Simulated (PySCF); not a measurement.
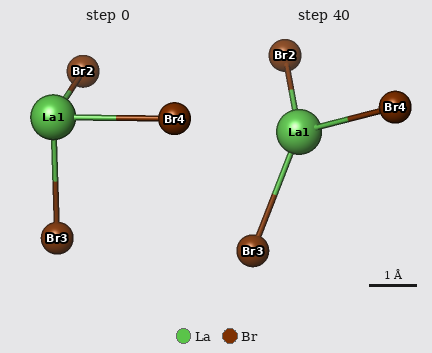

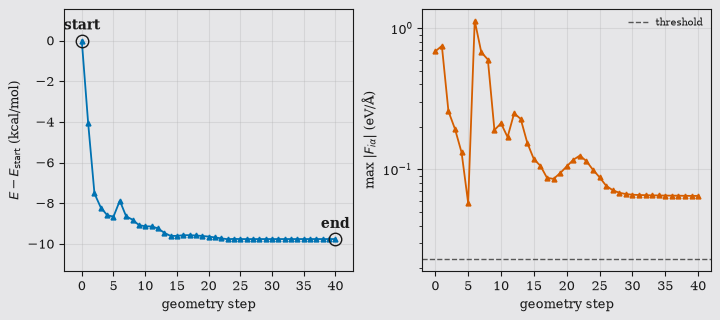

First and last geometry of a relaxation of LaBr3, with the history of the run. The picture is a ball-and-stick view, seen from a free direction.

The start comes from GFN2-xTB.

Computed with PBE0-D3(BJ)/def2-SVP geometry optimisation, gas phase in PySCF 2.14.0, density-fitted response routines. 

Did the run converge, and what did it change?

Answer. The relaxation stopped without meeting its thresholds, so the last structure isn't shown to be converged. Over 40 geometry steps the energy falls by 9.76 kcal/mol. Largest force component: 0.69 eV/Å at the start, 0.065 eV/Å at the end. The atom that moves furthest after the best rigid fit is La1 (0.83 Å). By element the largest moves are La 0.83 Å, Br 0.56 Å. Some distances before and after: La1–Br2 2.716 → 2.741 Å. Among the angles between lasting bonds that change: Br3–La1–Br4 93.1° → 121.6°, Br2–La1–Br4 93.1° → 118.2°, Br2–La1–Br3 93.1° → 114.5°.

```csv
step,"E − E(0), kcal/mol","largest force component, eV/Å"
0,0.00,0.6866
1,-4.04,0.7507
2,-7.52,0.2583
3,-8.21,0.1931
4,-8.59,0.1318
5,-8.66,0.0578
6,-7.88,1.1332
7,-8.65,0.6767
8,-8.81,0.6009
9,-9.07,0.1900
10,-9.14,0.2122
12,-9.23,0.2500
13,-9.45,0.2277
15,-9.61,0.1183
16,-9.57,0.1060
18,-9.59,0.0856
19,-9.61,0.0941
21,-9.68,0.1169
23,-9.77,0.1145
24,-9.76,0.0993
26,-9.76,0.0766
27,-9.76,0.0712
29,-9.76,0.0669
31,-9.76,0.0658
32,-9.76,0.0657
34,-9.76,0.0654
35,-9.76,0.0652
37,-9.76,0.0651
38,-9.76,0.0649
40,-9.76,0.0649
```

Run time: the PBE0-D3(BJ)/def2-SVP geometry optimisation behind this (4 atoms in its input) lasted 11 min of wall time on one thread (processor not recorded).
